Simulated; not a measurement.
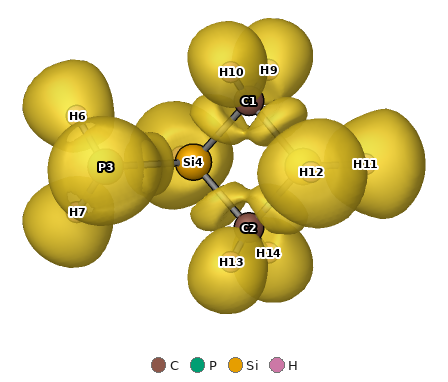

The picture shows: C2H9PSi2. Isosurface of the electron localisation function at 0.75 (yellow), seen across its widest extent. Core shells and regions of very low density are left out.

Geometry: B3LYP-D3(BJ)/def2-SVP.

Computed with isolated molecule in a Gaussian basis; Kohn-Sham density functional theory, functional PBE0.

Input

```
crystal:
  periodic: [false, false, false]
  atoms:
    - {symbol: C, position_ang: [-0.057761, -1.224462, 1.635769]}
    - {symbol: C, position_ang: [0.618904, 1.375061, 1.057966]}
    - {symbol: P, position_ang: [2.504802, -0.951833, -0.669116]}
    - {symbol: Si, position_ang: [0.468415, -0.256898, 0.072329]}
    - {symbol: Si, position_ang: [0.165058, 0.391861, 2.635789]}
    - {symbol: H, position_ang: [1.982783, -2.077993, -1.379366]}
    - {symbol: H, position_ang: [2.497177, -0.101881, -1.819211]}
    - {symbol: H, position_ang: [-0.572722, -0.224175, -0.999688]}
    - {symbol: H, position_ang: [-1.090849, -1.605095, 1.608629]}
    - {symbol: H, position_ang: [0.605658, -2.054157, 1.924203]}
    - {symbol: H, position_ang: [-1.082254, 0.865655, 3.306703]}
    - {symbol: H, position_ang: [1.264879, 0.329232, 3.642259]}
    - {symbol: H, position_ang: [1.618365, 1.836355, 1.059404]}
    - {symbol: H, position_ang: [-0.114302, 2.146501, 0.774812]}
basis:
  gaussian:
    orbitals: def2-SVPD
hamiltonian:
  xc: pbe0
output: {forces: true, orbitals: {seedname: orbitals}}
```

Command:

```sh
dft run input.yaml --threads 2 --pin off --max-ram 4350MiB --events-out events.jsonl --progress --plain --runs-dir runs
```

Q: Describe the localisation domains.

A: The surface consists of seven regions around hydrogen nuclei, two regions on C in which the atom's valence shell and bonds are merged and one joined region spread over several atoms (H, P), in which their bonds and any lone pairs are merged. Profiles from the grid: C–Si (1.91 Å): the ELF peaks at about 0.95 between the atoms (a covalent bond). Si–P (2.28 Å): the ELF peaks at about 0.95 between the atoms: a covalent bond.

Cost: the run behind this (14 atoms in its input) took 14 s of wall time on 2 threads of Arm Neoverse N1. The host was shared with other jobs. The program was a development build.
